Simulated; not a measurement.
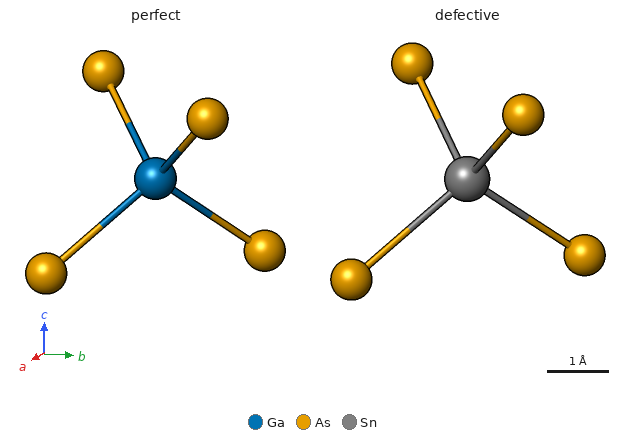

Left: perfect GaAs. Right: the same region with one point defect, after relaxing the atoms in a supercell of 64 sites. The picture is a ball-and-stick view of the atoms within 3.8 Å of one point, seen slightly off an axis.

These are results of an electronic-structure code, DFT, PBEsol, PAW, plane waves, not measurements. Set-up: plane-wave cutoff 420 eV; k-point mesh 1 × 1 × 1; mesh shifted by (0.25, 0.25, 0.25); no spin polarisation. Fermi-Dirac smearing of 0.01 eV. A uniform background neutralises the charged cell. The axes drawn are those of the host's conventional cell.

What kind of defect was made?

Answer. A gallium atom is replaced by tin.

The charge state of the cell is −1.

How does the lattice respond?

Answer. In the host the Ga atom has 4 As at 2.45 Å; the Sn atom ends with 4 As at 2.61 to 2.63 Å. Of the host's atoms, an arsenic atom moves furthest from its site, by 0.16 Å.

Limits of the set-up: the cell is charged, on a uniform background, and energies carry no finite-size correction.

Cost: the PBEsol relaxation behind this (64 atoms in its input) needed 7.4 s of wall time on one NVIDIA GB300 GPU, with 8 threads of Arm Neoverse V2. The machine was shared with other jobs. The program was a development build.
